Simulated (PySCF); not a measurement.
C3H11FO2Si2

```xyz
19

C    -2.8468   -1.3369    0.2661
O    -2.2285   -0.0803    0.2386
Si   -0.9605    0.3672   -0.6607
C    -0.5525    2.0824    0.0629
F     0.5428    2.6229   -0.5870
O     0.2623   -0.6709   -0.4797
Si    1.8270   -1.1283   -0.3381
C     2.8069    0.1884    0.6046
H    -3.4499   -1.4815   -0.6323
H    -3.4892   -1.3758    1.1459
H    -2.1013   -2.1318    0.3201
H    -1.2366    0.4101   -2.0935
H    -1.3656    2.7973   -0.0697
H    -0.2902    2.0515    1.1231
H     1.7273   -2.3923    0.3979
H     2.3191   -1.3086   -1.7050
H     3.8684   -0.0404    0.6207
H     2.6844    1.1649    0.1420
H     2.4732    0.2713    1.6364
```

Geometry: GFN2-xTB.

Computed with PBE0/pcSseg-1, SCF density, gas phase, non-relativistic (PySCF 2.14.0).

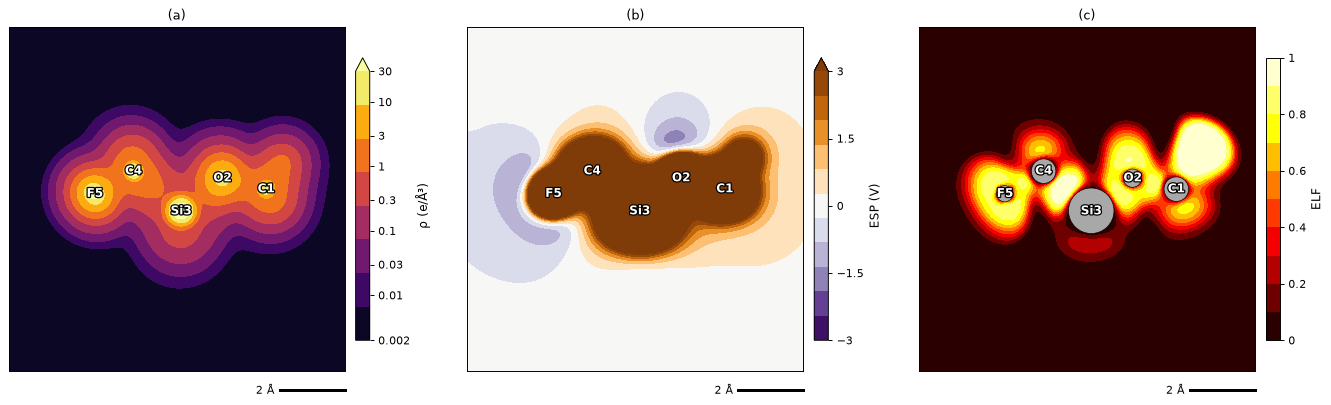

Figure 1. (a) electron density; (b) electrostatic potential; (c) ELF on the plane of atoms O2, Si3 and C4. Grey discs cover the atomic cores in the ELF map.

### What do the fields say about this system?

- The section cuts through C, O, Si and F sites.
- C–F (1.38 Å): the density is about 2 e/Å³ at the midpoint, with its minimum of 1.6 e/Å³ about 0.5 Å from C; the ELF peaks at about 0.85 between the atoms: a shared but strongly polarised pair.
- C–O (1.40 Å): the density is about 2 e/Å³ at the midpoint, with its minimum of 1.7 e/Å³ about 0.5 Å from C; the ELF peaks at about 0.90 between the atoms, as expected for a shared but strongly polarised pair.
- Si–O (1.62 Å): ρ at the midpoint is about 1.2 e/Å³; the ELF peaks at about 0.85 between the atoms; a short, strongly polar bond.
- C–Si (1.91 Å): the density is about 0.98 e/Å³ at the midpoint; the ELF peaks at about 1 between the atoms: localised, covalent bonding.
- The ELF also peaks beside F5 and O2, away from the bonds: lone-pair regions.
- In this plane, outside the dense part of the molecule, the potential is most negative (−1.6 V) near O2.

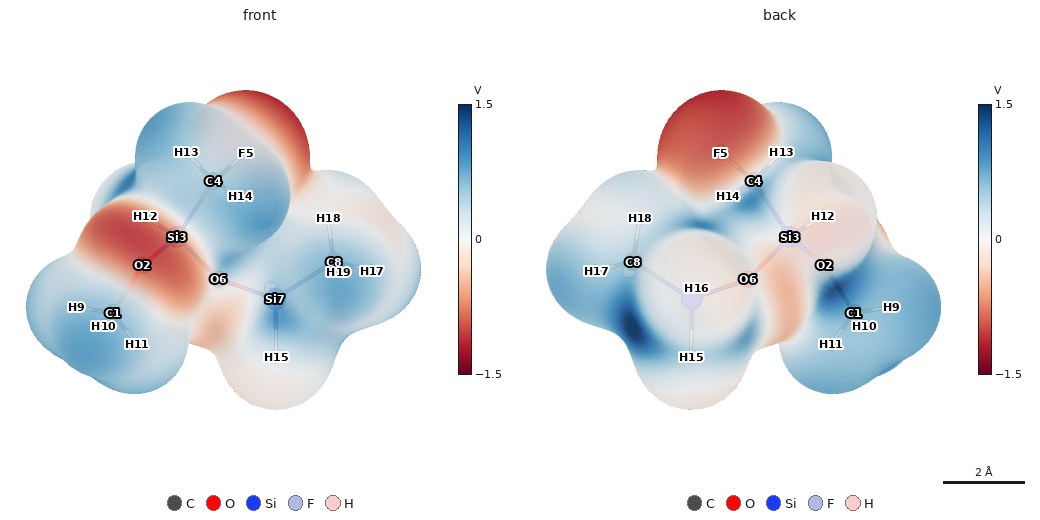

Figure 2. The molecular electrostatic potential painted on the density surface at 0.002 e/bohr³, seen from the front and from behind; red is negative and blue positive.

### Where is the surface potential most negative and most positive?

The most negative region (about −1.1 V) lies over O2 and F5, the most positive (about +1.4 V) over Si3 and Si7.

### How polar is the molecule by this calculation?

Its dipole moment is 1.69 D.

Time and hardware: the PBE0/pcSseg-1 NMR shielding run behind this (19 atoms in its input) took 46 s on one thread of Arm Neoverse V1, with a peak memory of 0.94 GiB. The host was shared, so the time is rough.
